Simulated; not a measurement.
# YSb (model cell, started as CsCl type): following an unstable mode, part 3 of 3

Wanted: the energy along a soft mode of YSb (model cell, started as CsCl type) and the structure at the end.

DFT PBE, scalar-relativistic, plane waves, PAW.

So far. Step 5 (Energy along the mode, all amplitudes (two of the runs …): The lowest of the steps tried is at 0.22 Å, 9.33 meV/atom below the parent; the bottom of the well need not coincide with a step. Step 7 (The new phase in its own primitive cell): The forces vanish by symmetry and the pressure is 0.005 GPa, within the tolerances set. The cell now holds 29.75 Å³/atom. The relaxed cell has a = 4.438, c = 6.976 Å (conventional setting).

The structure was built from a prototype and need not be the compound's stable phase.

## (8) Modes of the new phase, k-mesh 12×12×6

A relaxed structure may still be a saddle point, so its zone-centre modes are computed. No field response is asked, since the mesh shows no gap.

Contents of input.yaml:

```yaml
crystal:
  lattice:
    - [4.4379596854, 0.0, 0.0]
    - [-2.2189798427, 3.8433858285, 0.0]
    - [0.0, 0.0, 6.9763977165]
  atoms:
    - { symbol: "Y", position: [0.3333333333, 0.6666666667, 0.75] }
    - { symbol: "Y", position: [0.6666666667, 0.3333333333, 0.25] }
    - { symbol: Sb, position: [0.0, 0.0, 0.0] }
    - { symbol: Sb, position: [0.0, 0.0, 0.5] }
kpoints:
  mp_grid: { grid: [12, 12, 6] }
hamiltonian:
  xc: pbe
scf:
  occupations: { method: methfessel_paxton, width: 0.2 }
output:
  eigenvalues: true
phonons:
  method: dfpt
```

Started as:

```console
dft run input.yaml --threads 4 --pin off --max-ram 7168MiB --backend cpu --events-out ev --progress --plain --runs-dir out
```

Numbers of over 12 decimals in the logs are rounded to 6 here.

Log:

```text
[...]
Crystal: 4 atoms, lattice volume = 118.995 Å³
Basis set: ecut = 420 eV, 2333 PW (Γ), exchange–correlation on 60×60×96 points (8 copies of the dense FFT grid, shifted against one another)
Bands: 32, of which v1, the nominal top of the filled ones, is band 26 counted from 1 (25 counted from 0)
Symmetry: 24 space group operations
k-points: 242 of 864 (irreducible under 2 space group operations, time reversal used)
[...]
SCF iter   1: F=—  HF=-20670.415173 eV  |F-HF|=—  |Δ(HF+E_count)|=         —  Δρ=2.31e-3  dr2=1.00e-2  ethr=1.77e-3  ⟨swp⟩=5.9  Hψ=32653  notcnv=0
[...]
SCF iter  10: F=-20670.414367 eV  HF=-20670.414367 eV  |F-HF|=0.00e0  |Δ(HF+E_count)|=  7.28e-12  S|Δr|=    0.00e0  Δρ=5.29e-8  dr2=3.67e-12  ethr=1.00e-12  ⟨swp⟩=8.0  Hψ=36969  notcnv=0
SCF 1 converged in 10 iterations: F = -20670.414367 eV  dr2 = 3.67e-12
[...]
DFPT response loops at Γ: preconditioner auto → Kerker (q_TF=auto, 2.377 Å⁻¹) (partly filled bands, converged f_vac=0.000); β = 1.00, the filter's whole step (`scf.mixing.beta` (0.50) is not read by the response loops under this deck's `scf.mixing.preconditioner`; to damp them name `kerker` or `kerker_dos`, under which they read `scf.mixing.beta`, and type it under 1.00, their step now; both keys bind the ground state too); Broyden in place of MSR1
SCF converged after 10 iterations
[...]
Free energy (F): -20670.414367 eV
[...]
Internal energy: -20670.422518 eV  (E = F + TS)
E sigma→0 (E₀):  -20670.416405 eV
Entropy (-TS):   0.008151 eV (2.038 meV/atom)
Fermi energy:    10.581192 eV
[...]
--- Band table (eV; the first three rows and the last of 242) ---
  k-point 0: bands = [... 22 lower, 8.3465, 9.6656, 9.6656, 10.9737, 11.2453, 11.2453, 11.4556, 11.4556, ... 2 higher]
  k-point 1: bands = [... 22 lower, 8.3893, 9.4559, 9.4559, 10.4664, 11.5504, 11.5504, 11.5716, 11.5716, ... 2 higher]
  k-point 2: bands = [... 22 lower, 8.5226, 9.0824, 9.0824, 9.2227, 11.8937, 11.8937, 12.0243, 12.1273, ... 2 higher]
  k-point 241: bands = [... 22 lower, 8.0393, 8.0393, 8.3610, 8.3610, 11.3737, 11.3737, 12.9024, 12.9024, ... 2 higher]
--- Phonons (Γ-DFPT): 4 representative perturbations + reference, on 242 of 864 k-points (Σ response iterations 12) ---
  k mesh reduced under 2 symmetry operations, with k and −k counted as one. Each operation leaves every solved perturbation unchanged. A smaller set is not used because it would not reduce the number of displacements times k-points to solve
  ASR residual: 7.161e-5 → 0.000e0 eV/Å²; symmetrization residual: 5.398e-5 eV/Å²
  ASR residual per site (eV/Å²): 7.16e-5 7.16e-5 6.95e-5 6.95e-5
  Γ frequencies (cm⁻¹): 0.00 0.00 0.00 106.39 106.39 124.35 124.35 139.24 142.53 156.10 188.12 188.12
  non-analytic LO–TO correction: not included (Born effective charges unavailable; polar crystals: no LO–TO splitting at Γ)
```

The job ended after 2.1 min (4 threads of Arm Neoverse V1, shared host; peak memory 3 GiB).

Numbers from this step:

```
sum-rule residual before enforcement                    : 7.16e-5 eV/Å²
point group                                             : 6/mmm
highest optical mode at the zone centre (no LO-TO term) : 188.1 cm⁻¹
lowest optical zone-centre mode                         : 106.4 cm⁻¹
```

Patterns of degenerate modes are one choice out of their space. Modes at Γ, with each element's share of the kinetic energy:

```
mode  frequency (cm⁻¹)  symmetry  Y %  Sb %
   1               0.0  acoustic   42    58
   2               0.0  acoustic   42    58
   3               0.0  acoustic   42    58
   4             106.4       E2u    0   100
   5             106.4       E2u    0   100
   6             124.3       E2g  100     0
   7             124.3       E2g  100     0
   8             139.2       A2u   58    42
   9             142.5       B2u    0   100
  10             156.1       B1g  100     0
  11             188.1       E1u   58    42
  12             188.1       E1u   58    42
```

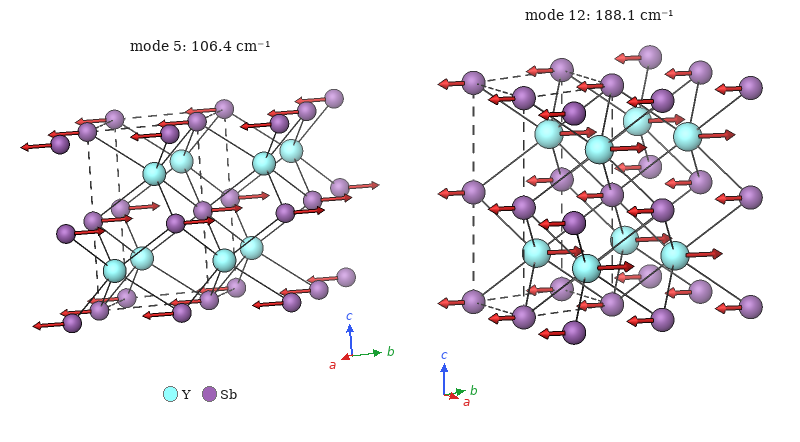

Displacement patterns of modes 5 and 12 at Γ; arrows are exaggerated. Bonds to atoms that aren't drawn are left out. 2×2×1 cells are drawn. Some periodic images of atoms are drawn too.

Before it was imposed, the acoustic sum rule was missed by 7.2e-5 eV/Å². Small misses are needed for a sound result but don't prove that mesh and cutoff are converged. The lowest optical mode is real, 106 cm⁻¹.

## (9) What came out

```json
{
 "unstable mode of the parent": "q = (0, 0, -0.5), 73i cm⁻¹",
 "depth at the lowest point sampled": "9.33 meV/atom",
 "largest atomic shift at that point": "0.22 Å",
 "space group reached (within 0.01 Å)": "P6_3/mmc",
 "energy gained over the parent (first relaxation, on the mesh of the frozen mode)": "194 meV/atom",
 "volume per atom, phase reached": "29.7 Å³",
 "lowest optical zone-centre mode, phase reached": "106 cm⁻¹",
 "highest optical mode at the zone centre (no LO-TO term), phase reached": "188 cm⁻¹"
}
```

**Reading.** Along this mode the structure falls into P6_3/mmc, 194 meV/atom below the parent. At the parent's cell the well is 9.33 meV/atom deep on the steps tried, with its lowest point at a shift of 0.22 Å. Relaxing atoms and cell changes the gain by +184.59 meV/atom against the lowest step (energies at zero smearing). Most of the total comes from this relaxation. The new phase has no imaginary mode at the zone centre of its cell; other wavevectors were not checked. Of the 4 patterns followed to their end from this parent, this one reaches the lowest energy. Each path keeps the symmetry of its pattern, so a lower phase may lie along a pattern not tried. With no gap, or one that is small against the smearing, the frequencies hang on the k mesh and the smearing, most of all near Kohn anomalies. A semilocal functional can close a gap that the real compound would have, so the metallic treatment may be an artefact of the level. Spin-orbit coupling is left out, which can matter for the heavy elements here. A phonon run warned that its eigensolver left some bands unconverged in a pass. The starting cell was built on a prototype and not taken from a measurement, so the phase need not exist.

[Logs are printed without paths, hosts, clocks, repeated set-up lines and the standing remarks that a program may print on its own settings, such as how far it seeks lower states.]

[Hosts, paths, dates, database ids (printed as entryN), source tags and the programs' standing remarks are cut or masked in the printed files.]
